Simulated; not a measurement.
**GeNH6: molecular dynamics (part 1 of 4)**

The run: molecular dynamics of GeNH6, multiplicity 2. Method and program: UKS PBE0/def2-SVP.

It belongs to a series of runs on one base structure; here: dynamics from the highest image of the converged band.

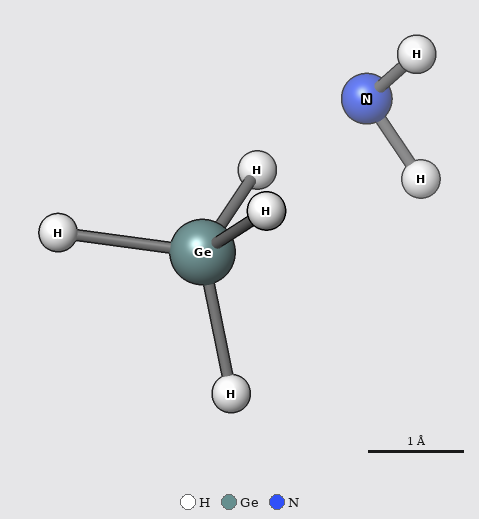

Fig. 1: The input geometry (ball-and-stick view, seen at a tilt). Sticks mark near contacts. Bond lengths as drawn: Ge–H 1.54 to 1.59 Å and H–N 1.03 Å.

### Input file
```yaml
crystal:
  periodic: [false, false, false]
  atoms:
    - { symbol: H, position_ang: [-0.316774, -0.244999, -0.41676] }
    - { symbol: Ge, position_ang: [1.226534, -0.075461, -0.072804] }
    - { symbol: "N", position_ang: [-2.012717, -0.102417, -0.25258] }
    - { symbol: H, position_ang: [1.474016, -0.467692, 1.395917] }
    - { symbol: H, position_ang: [1.639787, 1.394673, -0.268911] }
    - { symbol: H, position_ang: [2.071955, -0.974344, -0.990756] }
    - { symbol: H, position_ang: [-2.024382, 0.920988, -0.112735] }
    - { symbol: H, position_ang: [-2.058418, -0.450849, 0.71873] }
magnetization:
  spin_polarized: true
  initial_magnetization: 1
basis:
  gaussian: { orbitals: def2-SVP }
hamiltonian:
  xc: pbe0
md:
  timestep: 0.5
  n_steps: 200
  ensemble: nve
  temperature: 100.0
  initial_velocities: maxwell_boltzmann
  seed: 5806
```

Run as:
```bash
dft run input.yaml --threads 2 --pin off --max-ram 3072MiB --backend cpu --events-out ev --progress --plain --runs-dir out
```

### Output
```
Engine: dft, x86_64-unknown-linux-gnu
Functional definition: PBE0
  parameter a = 0.25
  parameter kappa = 0.804
  parameter beta = 0.06672455060314922
  exchange = (1 - a)*pbe_x(kappa = kappa, mu = beta*pi^2/3) + a*exact_x
  correlation = pbe_c(beta = beta)
840 factors; integrals over basis functions are off by at most 4.1e-4 eV
mean field evaluation 1: about -58081.6141 eV, gradient 3.1e1 eV
mean field evaluation 2: about -58074.3473 eV, gradient 4.8e1 eV
mean field evaluation 4: about -58085.9433 eV, gradient 1.2e0 eV
mean field evaluation 8: about -58085.9678 eV, gradient 3.9e-2 eV
mean field evaluation 16: about -58085.9678 eV, gradient 8.1e-5 eV
mean field -58085.96779327 eV, -2134.6199443198 hartree, gradient 8.1e-5 eV, S^2 0.755632; 0 other end points of the search recorded, 0 dependent functions left out
the calculation of the forces begins
reference -58085.96781981 eV, -2134.6199452948 hartree; 23, 22 occupied and 53, 54 virtual orbitals, 840 factors
md step     0: t =     0.00 fs  T =   100.0 K  F+E_penalty+E_count = -58085.96779327 eV  E_kin = 0.077556 eV  conserved = -58085.89023728 eV  (29 SCF iters)
these checks for a lower state are left out or cut short: starts, cluster_reference, orbital_swaps, neighbouring_geometries, increment
840 factors; integrals over basis functions are off by at most 4.0e-4 eV
mean field -58085.96566455 eV, -2134.6198660905 hartree, gradient 8.8e-6 eV, S^2 0.755502; 0 other end points of the search recorded, 0 dependent functions left out
the calculation of the forces begins
reference -58085.96569111 eV, -2134.6198670667 hartree; 23, 22 occupied and 53, 54 virtual orbitals, 840 factors
md step     1: t =     0.50 fs  T =    97.3 K  F+E_penalty+E_count = -58085.96566455 eV  E_kin = 0.075457 eV  conserved = -58085.89020735 eV  (30 SCF iters)
[... from here on the SCF iterations and repeated set-up lines of each step are left out, up to the last step ...]
md step     2: t =     1.00 fs  T =    89.7 K  F+E_penalty+E_count = -58085.95967409 eV  E_kin = 0.069558 eV  conserved = -58085.89011625 eV  (30 SCF iters)
md step     3: t =     1.50 fs  T =    79.0 K  F+E_penalty+E_count = -58085.95125975 eV  E_kin = 0.061266 eV  conserved = -58085.88999419 eV  (29 SCF iters)
md step     4: t =     2.00 fs  T =    67.6 K  F+E_penalty+E_count = -58085.94233584 eV  E_kin = 0.052452 eV  conserved = -58085.88988429 eV  (29 SCF iters)
md step     5: t =     2.50 fs  T =    57.8 K  F+E_penalty+E_count = -58085.93462173 eV  E_kin = 0.044798 eV  conserved = -58085.88982406 eV  (29 SCF iters)
md step     6: t =     3.00 fs  T =    50.6 K  F+E_penalty+E_count = -58085.92906925 eV  E_kin = 0.039243 eV  conserved = -58085.88982596 eV  (30 SCF iters)
md step     7: t =     3.50 fs  T =    46.2 K  F+E_penalty+E_count = -58085.92567065 eV  E_kin = 0.035798 eV  conserved = -58085.88987223 eV  (29 SCF iters)
md step     8: t =     4.00 fs  T =    43.6 K  F+E_penalty+E_count = -58085.92371818 eV  E_kin = 0.033789 eV  conserved = -58085.88992907 eV  (30 SCF iters)
md step     9: t =     4.50 fs  T =    41.7 K  F+E_penalty+E_count = -58085.92232360 eV  E_kin = 0.032358 eV  conserved = -58085.88996530 eV  (29 SCF iters)
md step    10: t =     5.00 fs  T =    39.9 K  F+E_penalty+E_count = -58085.92090081 eV  E_kin = 0.030933 eV  conserved = -58085.88996731 eV  (29 SCF iters)
md step    11: t =     5.50 fs  T =    38.0 K  F+E_penalty+E_count = -58085.91938787 eV  E_kin = 0.029447 eV  conserved = -58085.88994113 eV  (28 SCF iters)
md step    12: t =     6.00 fs  T =    36.4 K  F+E_penalty+E_count = -58085.91816643 eV  E_kin = 0.028261 eV  conserved = -58085.88990508 eV  (28 SCF iters)
md step    13: t =     6.50 fs  T =    36.0 K  F+E_penalty+E_count = -58085.91778209 eV  E_kin = 0.027902 eV  conserved = -58085.88988038 eV  (29 SCF iters)
md step    14: t =     7.00 fs  T =    37.0 K  F+E_penalty+E_count = -58085.91861639 eV  E_kin = 0.028734 eV  conserved = -58085.88988213 eV  (29 SCF iters)
md step    15: t =     7.50 fs  T =    39.6 K  F+E_penalty+E_count = -58085.92064390 eV  E_kin = 0.030728 eV  conserved = -58085.88991584 eV  (29 SCF iters)
md step    16: t =     8.00 fs  T =    43.0 K  F+E_penalty+E_count = -58085.92334582 eV  E_kin = 0.033371 eV  conserved = -58085.88997474 eV  (28 SCF iters)
md step    17: t =     8.50 fs  T =    46.1 K  F+E_penalty+E_count = -58085.92581021 eV  E_kin = 0.035768 eV  conserved = -58085.89004235 eV  (28 SCF iters)
md step    18: t =     9.00 fs  T =    47.6 K  F+E_penalty+E_count = -58085.92699520 eV  E_kin = 0.036900 eV  conserved = -58085.89009535 eV  (27 SCF iters)
md step    19: t =     9.50 fs  T =    46.4 K  F+E_penalty+E_count = -58085.92609769 eV  E_kin = 0.035988 eV  conserved = -58085.89011016 eV  (29 SCF iters)
md step    20: t =    10.00 fs  T =    42.4 K  F+E_penalty+E_count = -58085.92292018 eV  E_kin = 0.032848 eV  conserved = -58085.89007214 eV  (30 SCF iters)
md step    21: t =    10.50 fs  T =    36.2 K  F+E_penalty+E_count = -58085.91809129 eV  E_kin = 0.028107 eV  conserved = -58085.88998457 eV  (29 SCF iters)
md step    22: t =    11.00 fs  T =    29.8 K  F+E_penalty+E_count = -58085.91300115 eV  E_kin = 0.023128 eV  conserved = -58085.88987312 eV  (28 SCF iters)
md step    23: t =    11.50 fs  T =    25.3 K  F+E_penalty+E_count = -58085.90939573 eV  E_kin = 0.019617 eV  conserved = -58085.88977888 eV  (27 SCF iters)
md step    24: t =    12.00 fs  T =    24.5 K  F+E_penalty+E_count = -58085.90874038 eV  E_kin = 0.018999 eV  conserved = -58085.88974106 eV  (27 SCF iters)
md step    25: t =    12.50 fs  T =    28.2 K  F+E_penalty+E_count = -58085.91162087 eV  E_kin = 0.021844 eV  conserved = -58085.88977666 eV  (26 SCF iters)
md step    26: t =    13.00 fs  T =    35.6 K  F+E_penalty+E_count = -58085.91748337 eV  E_kin = 0.027611 eV  conserved = -58085.88987236 eV  (26 SCF iters)
md step    27: t =    13.50 fs  T =    44.9 K  F+E_penalty+E_count = -58085.92484722 eV  E_kin = 0.034859 eV  conserved = -58085.88998844 eV  (27 SCF iters)
md step    28: t =    14.00 fs  T =    53.9 K  F+E_penalty+E_count = -58085.93188923 eV  E_kin = 0.041806 eV  conserved = -58085.89008357 eV  (28 SCF iters)
md step    29: t =    14.50 fs  T =    60.6 K  F+E_penalty+E_count = -58085.93709358 eV  E_kin = 0.046964 eV  conserved = -58085.89012943 eV  (29 SCF iters)
md step    30: t =    15.00 fs  T =    63.9 K  F+E_penalty+E_count = -58085.93970249 eV  E_kin = 0.049583 eV  conserved = -58085.89011930 eV  (29 SCF iters)
md step    31: t =    15.50 fs  T =    64.2 K  F+E_penalty+E_count = -58085.93983297 eV  E_kin = 0.049767 eV  conserved = -58085.89006585 eV  (26 SCF iters)
md step    32: t =    16.00 fs  T =    62.3 K  F+E_penalty+E_count = -58085.93829048 eV  E_kin = 0.048298 eV  conserved = -58085.88999242 eV  (26 SCF iters)
md step    33: t =    16.50 fs  T =    59.7 K  F+E_penalty+E_count = -58085.93620664 eV  E_kin = 0.046283 eV  conserved = -58085.88992406 eV  (28 SCF iters)
md step    34: t =    17.00 fs  T =    57.7 K  F+E_penalty+E_count = -58085.93464333 eV  E_kin = 0.044763 eV  conserved = -58085.88988083 eV  (28 SCF iters)
md step    35: t =    17.50 fs  T =    57.3 K  F+E_penalty+E_count = -58085.93427651 eV  E_kin = 0.044404 eV  conserved = -58085.88987256 eV  (28 SCF iters)
md step    36: t =    18.00 fs  T =    58.5 K  F+E_penalty+E_count = -58085.93523561 eV  E_kin = 0.045337 eV  conserved = -58085.88989812 eV  (29 SCF iters)
md step    37: t =    18.50 fs  T =    60.8 K  F+E_penalty+E_count = -58085.93712708 eV  E_kin = 0.047183 eV  conserved = -58085.88994444 eV  (30 SCF iters)
md step    38: t =    19.00 fs  T =    63.5 K  F+E_penalty+E_count = -58085.93923751 eV  E_kin = 0.049247 eV  conserved = -58085.88999013 eV  (29 SCF iters)
md step    39: t =    19.50 fs  T =    65.6 K  F+E_penalty+E_count = -58085.94086033 eV  E_kin = 0.050845 eV  conserved = -58085.89001554 eV  (28 SCF iters)
md step    40: t =    20.00 fs  T =    66.6 K  F+E_penalty+E_count = -58085.94162221 eV  E_kin = 0.051615 eV  conserved = -58085.89000674 eV  (29 SCF iters)
md step    41: t =    20.50 fs  T =    66.7 K  F+E_penalty+E_count = -58085.94167874 eV  E_kin = 0.051711 eV  conserved = -58085.88996790 eV  (29 SCF iters)
md step    42: t =    21.00 fs  T =    66.7 K  F+E_penalty+E_count = -58085.94163954 eV  E_kin = 0.051718 eV  conserved = -58085.88992152 eV  (30 SCF iters)
md step    43: t =    21.50 fs  T =    67.5 K  F+E_penalty+E_count = -58085.94221507 eV  E_kin = 0.052316 eV  conserved = -58085.88989948 eV  (29 SCF iters)
md step    44: t =    22.00 fs  T =    69.4 K  F+E_penalty+E_count = -58085.94373456 eV  E_kin = 0.053810 eV  conserved = -58085.88992433 eV  (28 SCF iters)
md step    45: t =    22.50 fs  T =    72.0 K  F+E_penalty+E_count = -58085.94580650 eV  E_kin = 0.055812 eV  conserved = -58085.88999434 eV  (28 SCF iters)
md step    46: t =    23.00 fs  T =    73.8 K  F+E_penalty+E_count = -58085.94734486 eV  E_kin = 0.057262 eV  conserved = -58085.89008326 eV  (28 SCF iters)
md step    47: t =    23.50 fs  T =    73.3 K  F+E_penalty+E_count = -58085.94697614 eV  E_kin = 0.056824 eV  conserved = -58085.89015242 eV  (28 SCF iters)
md step    48: t =    24.00 fs  T =    68.9 K  F+E_penalty+E_count = -58085.94362979 eV  E_kin = 0.053459 eV  conserved = -58085.89017070 eV  (28 SCF iters)
md step    49: t =    24.50 fs  T =    60.5 K  F+E_penalty+E_count = -58085.93702174 eV  E_kin = 0.046895 eV  conserved = -58085.89012706 eV  (28 SCF iters)
md step    50: t =    25.00 fs  T =    48.7 K  F+E_penalty+E_count = -58085.92783230 eV  E_kin = 0.037800 eV  conserved = -58085.89003257 eV  (28 SCF iters)
md step    51: t =    25.50 fs  T =    35.6 K  F+E_penalty+E_count = -58085.91754083 eV  E_kin = 0.027627 eV  conserved = -58085.88991386 eV  (29 SCF iters)
md step    52: t =    26.00 fs  T =    23.5 K  F+E_penalty+E_count = -58085.90801246 eV  E_kin = 0.018209 eV  conserved = -58085.88980308 eV  (29 SCF iters)
md step    53: t =    26.50 fs  T =    14.5 K  F+E_penalty+E_count = -58085.90099069 eV  E_kin = 0.011262 eV  conserved = -58085.88972906 eV  (28 SCF iters)
md step    54: t =    27.00 fs  T =    10.2 K  F+E_penalty+E_count = -58085.89764242 eV  E_kin = 0.007933 eV  conserved = -58085.88970983 eV  (28 SCF iters)
md step    55: t =    27.50 fs  T =    11.0 K  F+E_penalty+E_count = -58085.89827138 eV  E_kin = 0.008523 eV  conserved = -58085.88974876 eV  (28 SCF iters)
md step    56: t =    28.00 fs  T =    16.0 K  F+E_penalty+E_count = -58085.90226783 eV  E_kin = 0.012435 eV  conserved = -58085.88983311 eV  (29 SCF iters)
md step    57: t =    28.50 fs  T =    23.7 K  F+E_penalty+E_count = -58085.90831289 eV  E_kin = 0.018376 eV  conserved = -58085.88993669 eV  (30 SCF iters)
md step    58: t =    29.00 fs  T =    31.9 K  F+E_penalty+E_count = -58085.91479141 eV  E_kin = 0.024764 eV  conserved = -58085.89002722 eV  (30 SCF iters)
md step    59: t =    29.50 fs  T =    39.0 K  F+E_penalty+E_count = -58085.92029585 eV  E_kin = 0.030219 eV  conserved = -58085.89007728 eV  (29 SCF iters)
md step    60: t =    30.00 fs  T =    43.8 K  F+E_penalty+E_count = -58085.92404788 eV  E_kin = 0.033972 eV  conserved = -58085.89007582 eV  (29 SCF iters)
md step    61: t =    30.50 fs  T =    46.5 K  F+E_penalty+E_count = -58085.92606142 eV  E_kin = 0.036027 eV  conserved = -58085.89003439 eV  (29 SCF iters)
md step    62: t =    31.00 fs  T =    47.7 K  F+E_penalty+E_count = -58085.92696032 eV  E_kin = 0.036978 eV  conserved = -58085.88998216 eV  (28 SCF iters)
md step    63: t =    31.50 fs  T =    48.5 K  F+E_penalty+E_count = -58085.92753213 eV  E_kin = 0.037582 eV  conserved = -58085.88995019 eV  (31 SCF iters)
md step    64: t =    32.00 fs  T =    49.4 K  F+E_penalty+E_count = -58085.92825612 eV  E_kin = 0.038302 eV  conserved = -58085.88995408 eV  (28 SCF iters)
md step    65: t =    32.50 fs  T =    50.4 K  F+E_penalty+E_count = -58085.92906689 eV  E_kin = 0.039081 eV  conserved = -58085.88998581 eV  (28 SCF iters)
md step    66: t =    33.00 fs  T =    50.9 K  F+E_penalty+E_count = -58085.92947092 eV  E_kin = 0.039450 eV  conserved = -58085.89002119 eV  (26 SCF iters)
md step    67: t =    33.50 fs  T =    50.1 K  F+E_penalty+E_count = -58085.92891508 eV  E_kin = 0.038879 eV  conserved = -58085.89003564 eV  (26 SCF iters)
md step    68: t =    34.00 fs  T =    47.9 K  F+E_penalty+E_count = -58085.92717461 eV  E_kin = 0.037160 eV  conserved = -58085.89001426 eV  (28 SCF iters)
md step    69: t =    34.50 fs  T =    44.6 K  F+E_penalty+E_count = -58085.92456869 eV  E_kin = 0.034607 eV  conserved = -58085.88996133 eV  (28 SCF iters)
md step    70: t =    35.00 fs  T =    41.3 K  F+E_penalty+E_count = -58085.92191001 eV  E_kin = 0.032016 eV  conserved = -58085.88989383 eV  (28 SCF iters)
md step    71: t =    35.50 fs  T =    39.2 K  F+E_penalty+E_count = -58085.92024776 eV  E_kin = 0.030414 eV  conserved = -58085.88983385 eV  (27 SCF iters)
md step    72: t =    36.00 fs  T =    39.6 K  F+E_penalty+E_count = -58085.92051639 eV  E_kin = 0.030714 eV  conserved = -58085.88980199 eV  (26 SCF iters)
md step    73: t =    36.50 fs  T =    43.1 K  F+E_penalty+E_count = -58085.92320951 eV  E_kin = 0.033398 eV  conserved = -58085.88981149 eV  (25 SCF iters)
md step    74: t =    37.00 fs  T =    49.4 K  F+E_penalty+E_count = -58085.92817378 eV  E_kin = 0.038310 eV  conserved = -58085.88986399 eV  (26 SCF iters)
md step    75: t =    37.50 fs  T =    57.5 K  F+E_penalty+E_count = -58085.93458236 eV  E_kin = 0.044633 eV  conserved = -58085.88994908 eV  (27 SCF iters)
md step    76: t =    38.00 fs  T =    65.8 K  F+E_penalty+E_count = -58085.94110424 eV  E_kin = 0.051059 eV  conserved = -58085.89004493 eV  (26 SCF iters)
md step    77: t =    38.50 fs  T =    72.4 K  F+E_penalty+E_count = -58085.94624856 eV  E_kin = 0.056124 eV  conserved = -58085.89012415 eV  (29 SCF iters)
md step    78: t =    39.00 fs  T =    75.6 K  F+E_penalty+E_count = -58085.94880239 eV  E_kin = 0.058642 eV  conserved = -58085.89016016 eV  (28 SCF iters)
md step    79: t =    39.50 fs  T =    74.9 K  F+E_penalty+E_count = -58085.94823777 eV  E_kin = 0.058099 eV  conserved = -58085.89013871 eV  (27 SCF iters)
md step    80: t =    40.00 fs  T =    70.7 K  F+E_penalty+E_count = -58085.94492458 eV  E_kin = 0.054859 eV  conserved = -58085.89006567 eV  (27 SCF iters)
md step    81: t =    40.50 fs  T =    64.5 K  F+E_penalty+E_count = -58085.94002844 eV  E_kin = 0.050061 eV  conserved = -58085.88996782 eV  (26 SCF iters)
md step    82: t =    41.00 fs  T =    58.3 K  F+E_penalty+E_count = -58085.93509076 eV  E_kin = 0.045208 eV  conserved = -58085.88988264 eV  (26 SCF iters)
md step    83: t =    41.50 fs  T =    53.7 K  F+E_penalty+E_count = -58085.93144997 eV  E_kin = 0.041610 eV  conserved = -58085.88983985 eV  (28 SCF iters)
md step    84: t =    42.00 fs  T =    51.5 K  F+E_penalty+E_count = -58085.92977302 eV  E_kin = 0.039922 eV  conserved = -58085.88985115 eV  (29 SCF iters)
md step    85: t =    42.50 fs  T =    51.6 K  F+E_penalty+E_count = -58085.92989669 eV  E_kin = 0.039995 eV  conserved = -58085.88990208 eV  (29 SCF iters)
md step    86: t =    43.00 fs  T =    53.0 K  F+E_penalty+E_count = -58085.93103492 eV  E_kin = 0.041069 eV  conserved = -58085.88996580 eV  (29 SCF iters)
md step    87: t =    43.50 fs  T =    54.4 K  F+E_penalty+E_count = -58085.93219104 eV  E_kin = 0.042175 eV  conserved = -58085.89001628 eV  (29 SCF iters)
md step    88: t =    44.00 fs  T =    54.8 K  F+E_penalty+E_count = -58085.93256409 eV  E_kin = 0.042526 eV  conserved = -58085.89003859 eV  (29 SCF iters)
md step    89: t =    44.50 fs  T =    53.8 K  F+E_penalty+E_count = -58085.93178814 eV  E_kin = 0.041757 eV  conserved = -58085.89003154 eV  (29 SCF iters)
md step    90: t =    45.00 fs  T =    51.5 K  F+E_penalty+E_count = -58085.92995755 eV  E_kin = 0.039953 eV  conserved = -58085.89000444 eV  (29 SCF iters)
md step    91: t =    45.50 fs  T =    48.4 K  F+E_penalty+E_count = -58085.92748355 eV  E_kin = 0.037512 eV  conserved = -58085.88997178 eV  (30 SCF iters)
md step    92: t =    46.00 fs  T =    45.0 K  F+E_penalty+E_count = -58085.92486715 eV  E_kin = 0.034920 eV  conserved = -58085.88994731 eV  (30 SCF iters)
md step    93: t =    46.50 fs  T =    42.0 K  F+E_penalty+E_count = -58085.92247873 eV  E_kin = 0.032538 eV  conserved = -58085.88994063 eV  (29 SCF iters)
md step    94: t =    47.00 fs  T =    39.3 K  F+E_penalty+E_count = -58085.92041211 eV  E_kin = 0.030459 eV  conserved = -58085.88995304 eV  (29 SCF iters)
md step    95: t =    47.50 fs  T =    36.7 K  F+E_penalty+E_count = -58085.91846497 eV  E_kin = 0.028488 eV  conserved = -58085.88997720 eV  (29 SCF iters)
md step    96: t =    48.00 fs  T =    33.9 K  F+E_penalty+E_count = -58085.91625961 eV  E_kin = 0.026261 eV  conserved = -58085.88999854 eV  (29 SCF iters)
md step    97: t =    48.50 fs  T =    30.3 K  F+E_penalty+E_count = -58085.91347800 eV  E_kin = 0.023479 eV  conserved = -58085.88999931 eV  (29 SCF iters)
md step    98: t =    49.00 fs  T =    26.0 K  F+E_penalty+E_count = -58085.91013371 eV  E_kin = 0.020166 eV  conserved = -58085.88996764 eV  (29 SCF iters)
md step    99: t =    49.50 fs  T =    21.7 K  F+E_penalty+E_count = -58085.90675096 eV  E_kin = 0.016846 eV  conserved = -58085.88990496 eV  (28 SCF iters)
md step   100: t =    50.00 fs  T =    18.7 K  F+E_penalty+E_count = -58085.90432840 eV  E_kin = 0.014498 eV  conserved = -58085.88983039 eV  (28 SCF iters)
md step   101: t =    50.50 fs  T =    18.4 K  F+E_penalty+E_count = -58085.90403593 eV  E_kin = 0.014261 eV  conserved = -58085.88977463 eV  (28 SCF iters)
md step   102: t =    51.00 fs  T =    21.9 K  F+E_penalty+E_count = -58085.90673877 eV  E_kin = 0.016973 eV  conserved = -58085.88976582 eV  (28 SCF iters)
md step   103: t =    51.50 fs  T =    29.3 K  F+E_penalty+E_count = -58085.91256549 eV  E_kin = 0.022751 eV  conserved = -58085.88981480 eV  (28 SCF iters)
md step   104: t =    52.00 fs  T =    39.8 K  F+E_penalty+E_count = -58085.92074372 eV  E_kin = 0.030835 eV  conserved = -58085.88990902 eV  (29 SCF iters)
md step   105: t =    52.50 fs  T =    51.3 K  F+E_penalty+E_count = -58085.92979398 eV  E_kin = 0.039776 eV  conserved = -58085.89001836 eV  (29 SCF iters)
md step   106: t =    53.00 fs  T =    61.7 K  F+E_penalty+E_count = -58085.93798957 eV  E_kin = 0.047879 eV  conserved = -58085.89011014 eV  (29 SCF iters)
```

Run time: the PBE0/def2-SVP dynamics run behind this (8 atoms in its input) took 2.4 min on 2 threads of AMD EPYC 9R45 (Zen 5), with a peak memory of 0.21 GiB. The host was shared with other jobs. The program was a development build.
